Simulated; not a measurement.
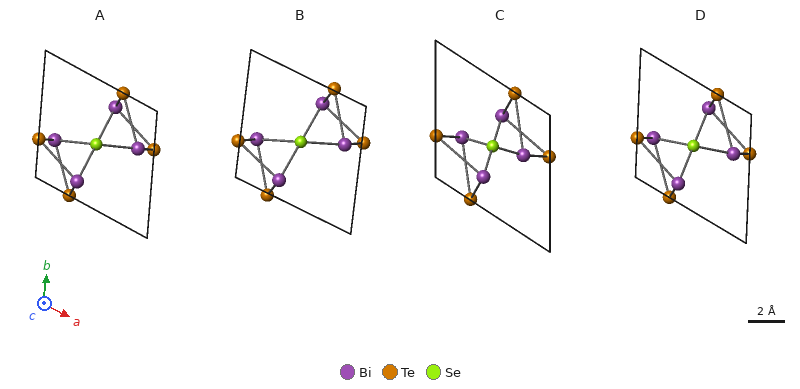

4 geometries from one relaxation of solid Bi₂Te₂Se (built on the Ba2I2O-72 type type), in shuffled order. The picture is a ball-and-stick view of the cell of the calculation, seen along the c axis.

The calculation used DFT, PBEsol, plane waves, PAW. Set-up: plane-wave cutoff 420 eV; k-point mesh 4 × 4 × 4; occupations fermi dirac; smearing width 0.03 eV; no spin polarisation; cell and atoms relaxed; force threshold 0.01 eV/Å; at most 120 steps.

### Put them in the order of the run, from the start to the converged end.

C, D, A, B. They are steps 0, 3, 4, 13, at +7.365 eV per cell of the calculation, +0.650 eV per cell of the calculation, +0.307 eV per cell of the calculation relative to the last. After 11 accepted moves (13 points after the start) the energy has fallen by 7.365 eV per cell of the calculation. The largest force component goes from 4.1 to 0.0028 eV/Å. Pressure: 6.31 GPa at the start and 0.01 GPa at the end. At 2 points the geometry stayed and the basis and grid were re-selected for the new cell (energy shift of 3.7 meV per cell of the calculation at most each time). The largest moves relative to the cell, 0.68 Å, are those of Bi atoms. By element the largest moves are Bi 0.68 Å, Te 0.22 Å. Se stays in place. The drawn cell changes as follows: a = b 8.497 → 7.956 Å (−6.4 %), c 6.719 → 6.193 Å (−7.8 %), α 113.3° → 112.9°, β 113.3° → 112.9°, γ 107.8° → 97.5°; the volume changes by −8.4 %. Some distances before and after: Bi–Te 3.535 → 3.066 Å, Bi–Se 2.480 → 2.947 Å, Bi–Te 3.661 → 3.251 Å, Bi–Te 3.665 → 3.277 Å. Among the angles between lasting bonds that change: Bi–Se–Bi 116.8° → 87.6°, Bi–Se–Bi 94.7° → 116.6°, Se–Bi–Se 85.3° → 63.4°. The space group stays C2/c (No. 15). The run took 3.6 min on 4 threads of Arm Neoverse V1, with other jobs on the host, peak memory 1.4 GiB.
